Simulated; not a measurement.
# 2H-MoS2 on TaC(111): work function and capacitance, part 3 of 5

Wanted: Δφ, ε and EOT of 2H-MoS2 on TaC(111).

Plane-wave DFT, PBE-D3(BJ), built-in PAW.

So far, work function, upper face (eV): step 2 (the bare metal) 4.69; step 3 (10 atoms, units 1) 4.72.

**5. Atoms held, 10 atoms, units 1, field -0.1 V/Å**

input.yaml reads:

```yaml
crystal:
  lattice:
    - [3.18, 0.0, 0.0]
    - [-1.59, 2.753960784, 0.0]
    - [0.0, 0.0, 32.0363836415]
  atoms:
    - { symbol: Ta, position: [0.6666666667, 0.3333333333, 0.2809305851] }
    - { symbol: C, position: [0.0, 0.0, 0.3208528288] }
    - { symbol: Ta, position: [0.3333333333, 0.6666666667, 0.3607750726] }
    - { symbol: C, position: [0.6666666667, 0.3333333333, 0.4014325532] }
    - { symbol: Ta, position: [0.0, 0.0, 0.4424990376] }
    - { symbol: C, position: [0.3333333333, 0.6666666667, 0.4810469653] }
    - { symbol: Ta, position: [0.6666666667, 0.3333333333, 0.5179746075] }
    - { symbol: S, position: [0.0, 1.0, 0.5739016085] }
    - { symbol: Mo, position: [0.6666666667, 0.3333333333, 0.6257728426] }
    - { symbol: S, position: [0.0, 1.0, 0.6740474282] }
kpoints:
  mp_grid: { grid: [12, 12, 1] }
hamiltonian:
  xc: pbe
  dispersion: d3bj
scf:
  occupations: { method: fermi_dirac, width: 0.1 }
  convergence: { dr2_threshold: 1.0e-10 }
efield:
  axis: 3
  dipole_correction: true
  ramp_position: 0.97
  ramp_width: 0.06
  amplitude: -0.1
output:
  write_potential: true
  write_density: true
  volumetric_format: npy
```

On the command line:

```console
dft run input.yaml --threads 4 --pin off --max-ram 8192MiB --backend cpu --events-out ev --progress --plain --runs-dir out
```

Numbers of over 12 decimals in the logs are rounded to 6 here.

Output:

```text
[...]
Crystal: 10 atoms, lattice volume = 280.562 Å³
Basis set: ecut = 420 eV, 5519 PW (Γ)
Bands: 55, of which v1, the nominal top of the filled ones, is band 45 counted from 1 (44 counted from 0)
Symmetry: 6 space group operations
[...]
k-points: 19 of 144 (time reversal used)
[...]
SCF iter   1: F=—  HF=-47260.595548 eV  |F-HF|=—  |Δ(HF+E_count)|=         —  Δρ=9.09e-2  dr2=1.17e2  ethr=3.10e-3  p=-0.075 e·Å  D=-4.81e-2 V/Å  ΔV_dip=1.54 eV  dr2_dipole=1.33e1  V_vac-E_F(+/−)=5.64/6.91 eV  ⟨swp⟩=8.7  Hψ=5359  notcnv=0
[...]
SCF iter  14: F=-47250.880282 eV  HF=-47250.880282 eV  |F-HF|=3.64e-11  |Δ(HF+E_count)|=  1.53e-10  Δρ=1.65e-7  dr2=9.16e-11  ethr=1.00e-12  p=-0.074 e·Å  D=-4.77e-2 V/Å  ΔV_dip=1.53 eV  dr2_dipole=1.08e-13  V_vac-E_F(+/−)=4.02/5.30 eV  ⟨swp⟩=6.2  Hψ=4974  notcnv=0
SCF 1 converged in 14 iterations: F = -47250.880282 eV  dr2 = 9.16e-11
[...]
SCF converged after 14 iterations
Free energy (F): -47250.880282 eV
[...]
Internal energy: -47250.733659 eV  (E = F + TS)
E sigma→0 (E₀):  -47250.806971 eV
Entropy (-TS):   -0.146623 eV (-14.662 meV/atom)
Fermi energy:    5.946877 eV
Dipole field:    D = -0.047714 V/Å  (p = -0.073980 e·Å, saw-weighted, corrected)
Work function:   not extracted (applied field tilts the vacuum); planar V_es + V_field profile in the machine report
[...]
--- Band table (eV; the first three rows and the last of 19) ---
  k-point 0: bands = [... 41 lower, 4.7724, 4.7724, 4.8648, 5.3977, 5.7715, 5.7715, 5.9597, 5.9597, ... 6 higher]
  k-point 1: bands = [... 41 lower, 4.4213, 4.8509, 4.9177, 5.4203, 5.5397, 5.7034, 6.1656, 6.2898, ... 6 higher]
  k-point 2: bands = [... 41 lower, 4.1532, 4.8231, 5.1157, 5.2190, 5.7411, 5.9115, 6.0887, 6.5728, ... 6 higher]
  k-point 18: bands = [... 41 lower, 5.2506, 5.4618, 5.5859, 5.7986, 6.2668, 6.6951, 7.2620, 7.3497, ... 6 higher]
```

Wall time 15 s (4 threads of Arm Neoverse V1, shared host); peak memory 0.76 GiB.

This step gave:

```
energy at zero smearing : -47250.8070 eV
dipole along the normal : -0.07398 e·Å
```

The dipole is -0.0740 e·Å.

**6. Response with the atoms held, 10 atoms, units 1**

This step: plane-wave DFT, PBE-D3(BJ), built-in PAW; a film on a metal in a field, atoms held.

The two fields give this film's response with the atoms held: the electronic part.

Numbers from this step:

```yaml
equivalent_conductor_thickness_p_eps_0ae: 15.65 Å
distance_between_the_outer_atoms: 12.59 Å
vacuum_equivalent_thickness: -0.9952 Å
film_thickness: 5.000 Å
```

Local field over the applied field, running mean. From the potentials at -0.1 and 0.1 V/Å; running mean over 2.558 and then 6.263 Å. The local field over applied field by z:

| z (Å) | local field over applied field |
| --- | --- |
| 5 | 0.772 |
| 6 | 0.653 |
| 7 | 0.491 |
| 8 | 0.334 |
| 9 | 0.185 |
| 10 | 0.0671 |
| 11 | 0.00841 |
| 12 | -0.00285 |
| 13 | 1.3e-4 |
| 14 | -3.7e-4 |
| 15 | -5.7e-5 |
| 16 | 0.00128 |
| 17 | 0.00447 |
| 18 | 0.0118 |
| 19 | 0.0425 |
| 20 | 0.123 |
| 21 | 0.253 |
| 22 | 0.406 |
| 23 | 0.562 |
| 24 | 0.716 |
| 25 | 0.854 |
| 26 | 0.930 |

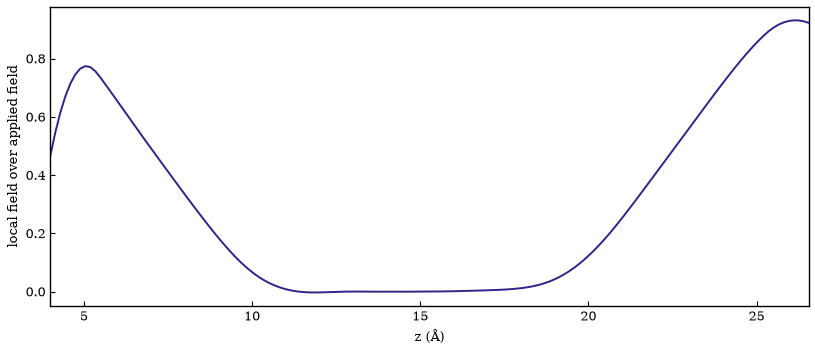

Local field over applied field against z.

Electrons, planar mean, per unit field. The induced electron density by z:

| z (Å) | induced electron density (e/Å³ per V/Å) |
| --- | --- |
| 6 | 8.2e-4 |
| 8 | 0.00261 |
| 10 | 4.8e-5 |
| 12 | -6.7e-6 |
| 14 | 3.2e-5 |
| 16 | -2.0e-5 |
| 18 | -1.3e-4 |
| 20 | -0.00103 |
| 22 | -0.00155 |
| 24 | -4.7e-4 |
| 26 | -6.4e-6 |

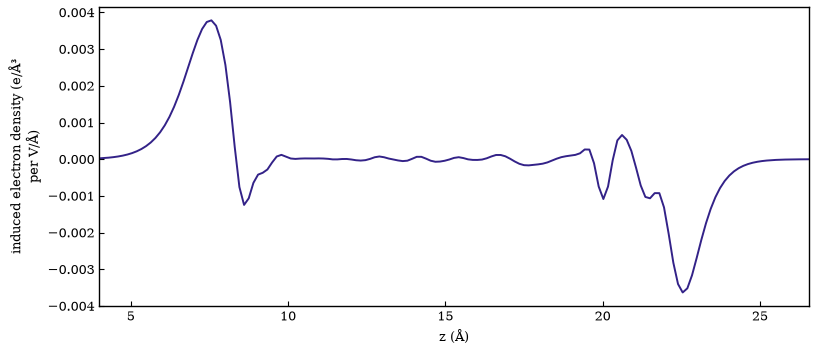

Induced electron density against z.

By hand: between -0.1 and 0.1 V/Å the dipole changes by 0.1514 e·Å, a slope of 0.7572 e·Å²/V. A perfect conductor of thickness t has p = ε₀AEt, so t = 180.95 × 0.7572 / 8.758 = 15.65 Å (e/ε₀ = 180.95 V·Å, A in Å²).

From the metal's top layer to the film's top atom it is 5.0 Å, gap included. Seen from far outside, the potential is that of a bare conductor whose surface lies 1.00 Å over the top atom: the vacuum-equivalent thickness, -1.00 Å.

**7. Film on the metal, relaxed, 13 atoms, units 2**

This step: plane-wave DFT, PBE-D3(BJ), built-in PAW.

System of this step: 2 units of 2H-MoS2 on TaC(111). The cell holds 13 atoms: 4 Ta, 3 C, 4 S and 2 Mo. Its edges and angles: a = 3.180 Å, b = 3.180 Å, c = 38.299 Å, α = 90.0°, β = 90.0°, γ = 120.0°. Regions: metal, 7 atoms (4 Ta and 3 C); film, 6 atoms (4 S and 2 Mo). Vacuum lies along c.

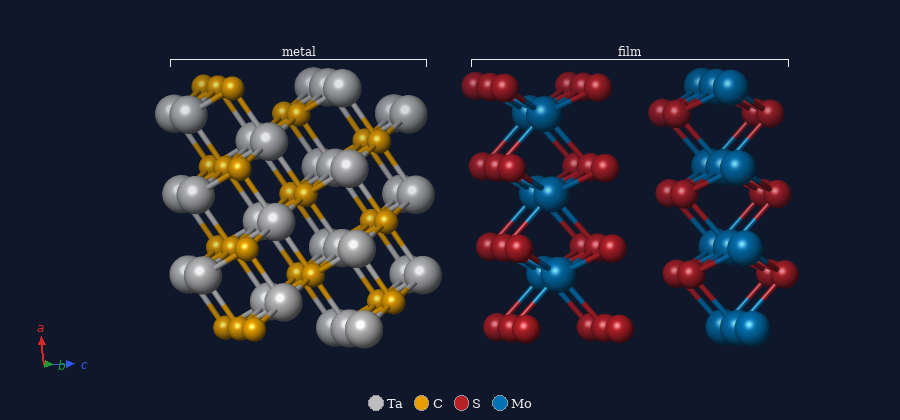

The cell of this step (tantalum light grey, carbon orange, sulfur red, molybdenum blue). Bonds to atoms that aren't drawn are left out. 3×2×1 cells are drawn. Some periodic images of atoms are drawn too.

The next thickness, treated alike, to see whether the work function has settled and what the added layers screen.

input.yaml reads:

```yaml
crystal:
  lattice:
    - [3.18, 0.0, 0.0]
    - [-1.59, 2.753960784, 0.0]
    - [0.0, 0.0, 38.2989813795]
  atoms:
    - { symbol: Ta, position: [0.66666667, 0.33333333, 0.234993195] }
    - { symbol: C, position: [0.0, 0.0, 0.2683874074] }
    - { symbol: Ta, position: [0.33333333, 0.66666667, 0.3017816197] }
    - { symbol: C, position: [0.66666667, 0.33333333, 0.3351758321] }
    - { symbol: Ta, position: [0.0, 0.0, 0.3685700444] }
    - { symbol: C, position: [0.33333333, 0.66666667, 0.4019642568] }
    - { symbol: Ta, position: [0.66666667, 0.33333333, 0.4353584692] }
    - { symbol: S, position: [3.3e-09, 0.9999999967, 0.5163005697] }
    - { symbol: Mo, position: [0.6666666733, 0.3333333267, 0.5588943622] }
    - { symbol: S, position: [3.3e-09, 0.9999999967, 0.6014881548] }
    - { symbol: S, position: [0.6666666733, 0.3333333267, 0.6798192198] }
    - { symbol: Mo, position: [3.3e-09, 0.9999999967, 0.7224130124] }
    - { symbol: S, position: [0.6666666733, 0.3333333267, 0.765006805] }
kpoints:
  mp_grid: { grid: [12, 12, 1] }
hamiltonian:
  xc: pbe
  dispersion: d3bj
scf:
  occupations: { method: fermi_dirac, width: 0.1 }
  convergence: { dr2_threshold: 1.0e-09 }
efield:
  axis: 3
  dipole_correction: true
  ramp_position: 0.97
  ramp_width: 0.06
relax:
  f_tol: 0.01
  max_steps: 90
  constraints: [{ sites: [0, 1, 2] }]
output:
  dos: { projected: true, e_range: [-8, 6] }
  bader: true
  write_potential: true
  write_density: true
  volumetric_format: npy
  elf: true
```

Output:

```text
[...]
Crystal: 13 atoms, lattice volume = 335.407 Å³
Basis set: ecut = 420 eV, 6583 PW (Γ), exchange–correlation on 48×48×512 points (8 copies of the dense FFT grid, shifted against one another)
Bands: 71, of which v1, the nominal top of the filled ones, is band 58 counted from 1 (57 counted from 0)
Symmetry: 6 space group operations
[...]
k-points: 19 of 144 (time reversal used)
[...]
SCF iter   1: F=—  HF=-54013.869258 eV  |F-HF|=—  |Δ(HF+E_count)|=         —  Δρ=5.90e-3  dr2=1.78e0  ethr=1.77e-3  p=-0.011 e·Å  D=-6.18e-3 V/Å  ΔV_dip=0.24 eV  dr2_dipole=4.06e-1  V_vac-E_F(+/−)=5.48/5.24 eV  ⟨swp⟩=7.2  Hψ=6215  notcnv=0
[...]
SCF iter  17: F=-54013.775285 eV  HF=-54013.775285 eV  |F-HF|=5.09e-11  |Δ(HF+E_count)|=  6.69e-10  Δρ=2.41e-7  dr2=4.62e-10  ethr=1.00e-12  p=-0.006 e·Å  D=-3.45e-3 V/Å  ΔV_dip=0.13 eV  dr2_dipole=1.51e-11  V_vac-E_F(+/−)=4.88/4.75 eV  ⟨swp⟩=7.4  Hψ=8729  notcnv=0
SCF 1 converged in 17 iterations: F = -54013.775285 eV  dr2 = 4.62e-10
[...]
relax step   1: F+E_penalty+E_count = -54013.77528546 eV  Δ(F+E_penalty+E_count) = +0.000e0 eV  max|allowed force component| = 1.578e0 eV/Å  Δτ_max = 0.0000 Å  (17 SCF iters, accepted)
[...]
SCF iter  16: F=-54013.999627 eV  HF=-54013.999627 eV  |F-HF|=1.46e-10  |Δ(HF+E_count)|=  3.42e-10  Δρ=1.56e-7  dr2=1.16e-10  ethr=1.00e-12  p=-0.000 e·Å  D=-2.47e-4 V/Å  ΔV_dip=0.01 eV  dr2_dipole=2.38e-12  V_vac-E_F(+/−)=4.76/4.76 eV  ⟨swp⟩=9.8  Hψ=8348  notcnv=0
SCF 2 converged in 16 iterations: F = -54013.999627 eV  dr2 = 1.16e-10
[...]
relax step   2: F+E_penalty+E_count = -54013.99962745 eV  Δ(F+E_penalty+E_count) = -2.243e-1 eV  max|allowed force component| = 1.403e0 eV/Å  Δτ_max = 0.1939 Å  (16 SCF iters, accepted)
[...]
SCF iter  15: F=-54014.143232 eV  HF=-54014.143232 eV  |F-HF|=3.06e-10  |Δ(HF+E_count)|=  4.37e-11  Δρ=1.90e-7  dr2=5.06e-10  ethr=1.00e-12  p=-0.001 e·Å  D=-6.45e-4 V/Å  ΔV_dip=0.02 eV  dr2_dipole=2.37e-11  V_vac-E_F(+/−)=4.78/4.75 eV  ⟨swp⟩=9.3  Hψ=8371  notcnv=0
SCF 3 converged in 15 iterations: F = -54014.143232 eV  dr2 = 5.06e-10
relax step   3: F+E_penalty+E_count = -54014.14323175 eV  Δ(F+E_penalty+E_count) = -1.436e-1 eV  max|allowed force component| = 2.893e-1 eV/Å  Δτ_max = 0.1959 Å  (15 SCF iters, accepted)
[... from here on, the SCF cycles and remarks between the steps are left out ...]
relax step   4: F+E_penalty+E_count = -54014.22336825 eV  Δ(F+E_penalty+E_count) = -8.014e-2 eV  max|allowed force component| = 3.806e-1 eV/Å  Δτ_max = 0.1997 Å  (13 SCF iters, accepted)
relax step   5: F+E_penalty+E_count = -54014.33068864 eV  Δ(F+E_penalty+E_count) = -1.073e-1 eV  max|allowed force component| = 5.406e-1 eV/Å  Δτ_max = 0.1950 Å  (12 SCF iters, accepted)
relax step   6: F+E_penalty+E_count = -54014.42532976 eV  Δ(F+E_penalty+E_count) = -9.464e-2 eV  max|allowed force component| = 6.763e-1 eV/Å  Δτ_max = 0.2000 Å  (14 SCF iters, accepted)
relax step   7: F+E_penalty+E_count = -54014.59354280 eV  Δ(F+E_penalty+E_count) = -1.682e-1 eV  max|allowed force component| = 7.812e-1 eV/Å  Δτ_max = 0.1994 Å  (15 SCF iters, accepted)
relax step   8: F+E_penalty+E_count = -54014.74359044 eV  Δ(F+E_penalty+E_count) = -1.500e-1 eV  max|allowed force component| = 5.155e-1 eV/Å  Δτ_max = 0.1948 Å  (13 SCF iters, accepted)
relax step   9: F+E_penalty+E_count = -54014.81484075 eV  Δ(F+E_penalty+E_count) = -7.125e-2 eV  max|allowed force component| = 3.623e-1 eV/Å  Δτ_max = 0.2000 Å  (14 SCF iters, accepted)
relax step  10: F+E_penalty+E_count = -54014.86939408 eV  Δ(F+E_penalty+E_count) = -5.455e-2 eV  max|allowed force component| = 1.680e-1 eV/Å  Δτ_max = 0.1987 Å  (16 SCF iters, accepted)
relax step  11: F+E_penalty+E_count = -54014.89626661 eV  Δ(F+E_penalty+E_count) = -2.687e-2 eV  max|allowed force component| = 8.694e-2 eV/Å  Δτ_max = 0.1927 Å  (15 SCF iters, accepted)
relax step  12: F+E_penalty+E_count = -54014.91809219 eV  Δ(F+E_penalty+E_count) = -2.183e-2 eV  max|allowed force component| = 9.193e-2 eV/Å  Δτ_max = 0.1950 Å  (12 SCF iters, accepted)
relax step  13: F+E_penalty+E_count = -54014.93264844 eV  Δ(F+E_penalty+E_count) = -1.456e-2 eV  max|allowed force component| = 6.047e-2 eV/Å  Δτ_max = 0.1924 Å  (12 SCF iters, accepted)
relax step  14: F+E_penalty+E_count = -54014.93467320 eV  Δ(F+E_penalty+E_count) = -2.025e-3 eV  max|allowed force component| = 3.228e-2 eV/Å  Δτ_max = 0.1550 Å  (12 SCF iters, accepted)
relax step  15: F+E_penalty+E_count = -54014.93530096 eV  Δ(F+E_penalty+E_count) = -6.278e-4 eV  max|allowed force component| = 2.126e-2 eV/Å  Δτ_max = 0.0425 Å  (10 SCF iters, accepted)
SCF iter   1: F=—  HF=-54014.935472 eV  |F-HF|=—  |Δ(HF+E_count)|=         —  Δρ=5.45e-4  dr2=1.10e-3  ethr=7.67e-6  p=-0.002 e·Å  D=-8.20e-4 V/Å  ΔV_dip=0.03 eV  dr2_dipole=9.21e-5  V_vac-E_F(+/−)=4.79/4.76 eV  ⟨swp⟩=3.1  Hψ=2621  notcnv=0
[...]
SCF iter   9: F=-54014.935346 eV  HF=-54014.935346 eV  |F-HF|=1.72e-9  |Δ(HF+E_count)|=   1.28e-8  Δρ=2.60e-7  dr2=1.62e-10  ethr=1.00e-12  p=-0.002 e·Å  D=-9.20e-4 V/Å  ΔV_dip=0.04 eV  dr2_dipole=2.91e-14  V_vac-E_F(+/−)=4.79/4.76 eV  ⟨swp⟩=7.8  Hψ=10123  notcnv=0
SCF 16 converged in 9 iterations: F = -54014.935346 eV  dr2 = 1.62e-10
relax step  16: F+E_penalty+E_count = -54014.93534627 eV  Δ(F+E_penalty+E_count) = -4.531e-5 eV  max|allowed force component| = 7.814e-3 eV/Å  Δτ_max = 0.0079 Å  (9 SCF iters, accepted)
[...]
SCF converged after 9 iterations
Free energy (F): -54014.935346 eV
[...]
Internal energy: -54014.788900 eV  (E = F + TS)
E sigma→0 (E₀):  -54014.862123 eV
Entropy (-TS):   -0.146447 eV (-11.265 meV/atom)
Fermi energy:    6.707275 eV
Dipole field:    D = -0.000920 V/Å  (p = -0.001706 e·Å, saw-weighted, corrected)
Work function:   Φ+ = 4.7927 eV   Φ− = 4.7574 eV
[...]
--- Forces (eV/Å), atoms counted from 1 ---
  atom   1  Ta     0.00000000     0.00000000     2.05139774
  atom   2  C     -0.00000000    -0.00000000    -1.15724362
  atom   3  Ta    -0.00000000    -0.00000000    -0.89192772
  atom   4  C      0.00000000    -0.00000000     0.00513819
  atom   5  Ta    -0.00000000     0.00000000    -0.00338967
  atom   6  C     -0.00000000     0.00000000     0.00299288
  atom   7  Ta     0.00000000    -0.00000000    -0.00052468
  atom   8  S      0.00000000     0.00000000    -0.00372743
  atom   9  Mo     0.00000000     0.00000000    -0.00781353
  atom  10  S      0.00000000     0.00000000     0.00585639
  atom  11  S      0.00000000    -0.00000000     0.00769165
  atom  12  Mo     0.00000000    -0.00000000    -0.00678061
  atom  13  S      0.00000000    -0.00000000    -0.00167424
  max |Σ_I F_I| component: 4.64e-6 eV/Å
--- Band table (eV; the first three rows and the last of 19) ---
  k-point 0: bands = [... 54 lower, 5.5313, 5.5374, 6.0492, 6.1598, 6.5301, 6.5301, 6.7187, 6.7187, ... 9 higher]
  k-point 1: bands = [... 54 lower, 5.6084, 5.6192, 5.8651, 6.2017, 6.3044, 6.4625, 6.9299, 7.0492, ... 9 higher]
  k-point 2: bands = [... 54 lower, 5.3637, 5.5782, 5.8720, 5.9778, 6.5210, 6.6707, 6.8563, 7.3315, ... 9 higher]
  k-point 18: bands = [... 54 lower, 6.0104, 6.2034, 6.3458, 6.5607, 7.0122, 7.2100, 7.4541, 7.9920, ... 9 higher]
--- Relaxed structure (16 steps of the walk, 16 accepted, 0 SCFs on fresh bases) ---
  F+E_penalty+E_count = -54014.93534627 eV   max|allowed force component| = 7.814e-3 eV/Å
  atoms:
    - { symbol: Ta, position: [0.666667, 0.333333, 0.234993] }
    - { symbol: C, position: [-7.047390718080501e-17, 1.708035444770488e-17, 0.2683874074] }
    - { symbol: Ta, position: [0.333333, 0.666667, 0.301782] }
    - { symbol: C, position: [0.666667, 0.333333, 0.335792] }
    - { symbol: Ta, position: [-6.695337450920532e-17, 1.7080354447701735e-17, 0.370150] }
    - { symbol: C, position: [0.333333, 0.666667, 0.402389] }
    - { symbol: Ta, position: [0.666667, 0.333333, 0.433285] }
    - { symbol: S, position: [0.0, 1.0, 0.480053] }
    - { symbol: Mo, position: [0.666667, 0.333333, 0.523296] }
    - { symbol: S, position: [0.0, 1.0, 0.563595] }
    - { symbol: S, position: [0.666667, 0.333333, 0.639315] }
    - { symbol: Mo, position: [0.0, 1.0, 0.679973] }
    - { symbol: S, position: [0.666667, 0.333333, 0.720661] }
--- Bader charges: 13 sites ---
  site symbol  charge [e]  shift [e]
     0     Ta      0.9451     0.0023
     1      C     -1.9083     0.0043
     2     Ta      1.9034     0.0039
     3      C     -1.8801     0.0039
     4     Ta      1.9111     0.0035
     5      C     -1.9242     0.0030
     6     Ta      1.5807     0.0035
     7      S     -1.1198     0.0027
     8     Mo      1.0913     0.0017
     9      S     -0.5961     0.0011
    10      S     -0.6207     0.0010
    11     Mo      1.2367     0.0020
    12      S     -0.6193     0.0010
  estimated error of the sums over rays = 7.4e-4 e
```

Wall time 5.4 min (4 threads); peak memory 0.98 GiB; 21 min of CPU time.

Step by step:

| step | energy less that of the first step (eV) | largest force component (eV/Å) |
| --- | --- | --- |
| 1 | 0.0000 | 1.5784 |
| 2 | -0.2243 | 1.4032 |
| 3 | -0.3679 | 0.2893 |
| 4 | -0.4481 | 0.3806 |
| 5 | -0.5554 | 0.5406 |
| 6 | -0.6500 | 0.6763 |
| 7 | -0.8183 | 0.7812 |
| 8 | -0.9683 | 0.5155 |
| 9 | -1.0396 | 0.3623 |
| 10 | -1.0941 | 0.1680 |
| 11 | -1.1210 | 0.0869 |
| 12 | -1.1428 | 0.0919 |
| 13 | -1.1574 | 0.0605 |
| 14 | -1.1594 | 0.0323 |
| 15 | -1.1600 | 0.0213 |
| 16 | -1.1601 | 0.0078 |

The run keeps the 6 symmetry operations that it works with, so distortions that break them were not tested.

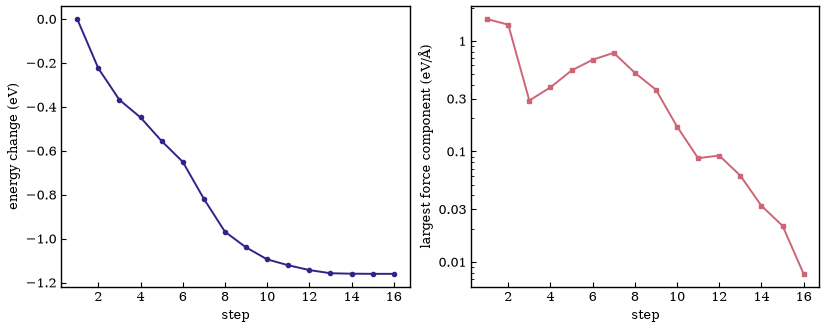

Energy and largest force along the relaxation.

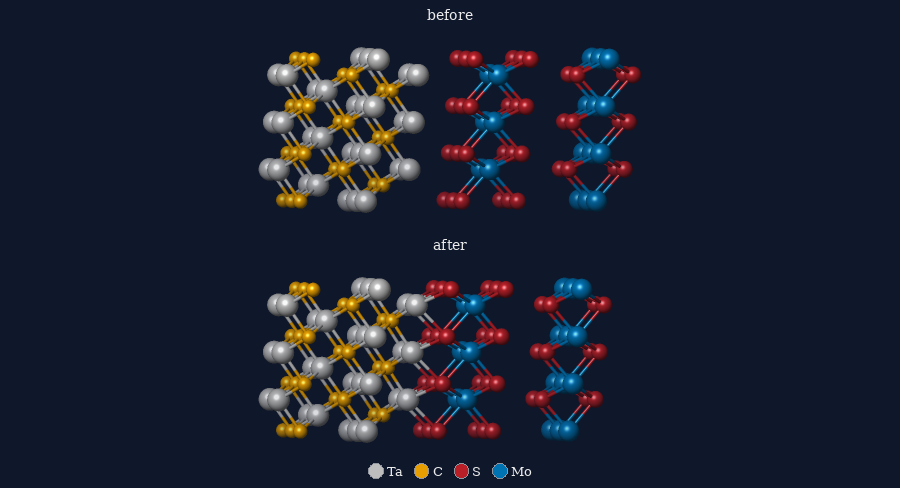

Before and after, at one scale. Bonds to atoms that aren't drawn are left out.

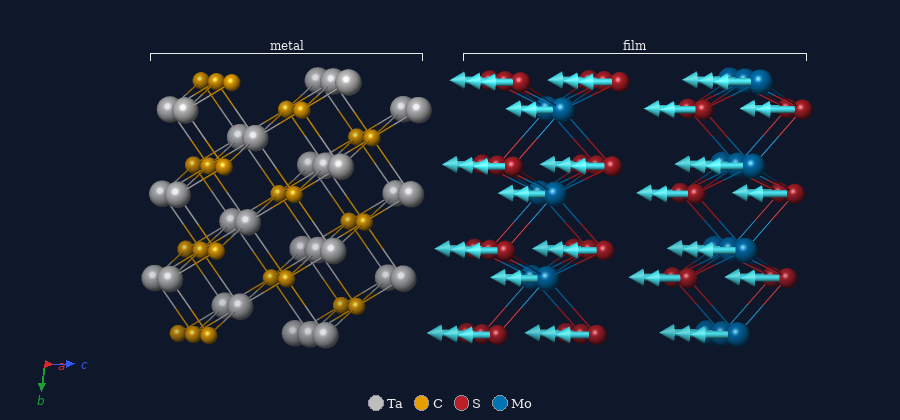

Displacements in the relaxation, scaled; the longest in the cell stands for 1.70 Å. Bonds to atoms that aren't drawn are left out. 2×3×1 cells are drawn. Some periodic images of atoms are drawn too.

The atoms that moved most (Å):

| atom | dx | dy | dz | length |
| --- | --- | --- | --- | --- |
| S13 | 0.000 | 0.000 | -1.698 | 1.698 |
| Mo12 | 0.000 | 0.000 | -1.625 | 1.625 |
| S11 | 0.000 | 0.000 | -1.551 | 1.551 |
| S10 | 0.000 | 0.000 | -1.451 | 1.451 |
| S8 | 0.000 | 0.000 | -1.388 | 1.388 |
| Mo9 | 0.000 | 0.000 | -1.363 | 1.363 |
| Ta7 | 0.000 | 0.000 | -0.079 | 0.079 |
| Ta5 | 0.000 | 0.000 | 0.061 | 0.061 |

Numbers from this step:

| Item | Value |
| --- | --- |
| energy at zero smearing | -54014.8621 eV |
| work function, upper face | 4.793 eV |
| dipole along the normal | -0.001706 e·Å |
| step between the vacuum levels | 0.03525 eV |

[end of part 3 of 5]

[Logs are printed without paths, hosts, clocks, repeated set-up lines and the standing remarks that a program may print on its own settings, such as how far it seeks lower states.]

[Hosts, paths, dates, database ids (printed as entryN), source tags and the programs' standing remarks are cut or masked in the printed files.]

[Maps of the electrostatic potential energy from the program leave out the sawtooth potential of an applied field or a dipole correction, so their vacuum need not be flat; planar profiles and work functions include it.]
